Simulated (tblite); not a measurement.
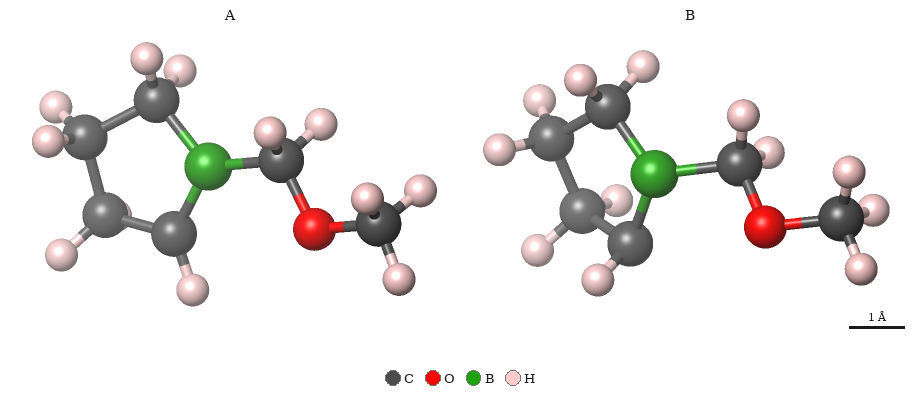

Two geometries of C$_{6}$H$_{12}$BO (multiplicity 2), drawn at one scale. One is the start of a relaxation, the other its converged end. The picture is a ball-and-stick view, seen at a tilt.

The calculation used tblite 0.8.0, GFN2-xTB geometry optimisation, gas phase. 

> Which geometry has the lower energy?

Structure A is the relaxed one. The largest move after the best rigid fit is that of an H atom, 1.33 Å. By element the largest moves are H 1.33 Å, B 0.54 Å, C 0.45 Å, O 0.36 Å. Near-neighbour distances that change, for instance: B–C 1.597 → 1.503 Å, C–C 1.527 → 1.481 Å, C–H 1.122 → 1.094 Å, C–O 1.393 → 1.420 Å. Bond angles that change, for instance: B–C–H 107.9° → 130.3°, C–B–C 118.5° → 128.6°, C–C–H 110.6° → 118.9°. After 123 geometry steps the energy has fallen by 31.0 kcal/mol.

Timing: the GFN2-xTB geometry optimisation behind this (20 atoms in its input) needed 0.85 s of wall time on one thread of Arm Neoverse V1, with a peak memory of 0.17 GiB. The host was shared, so the time is rough.
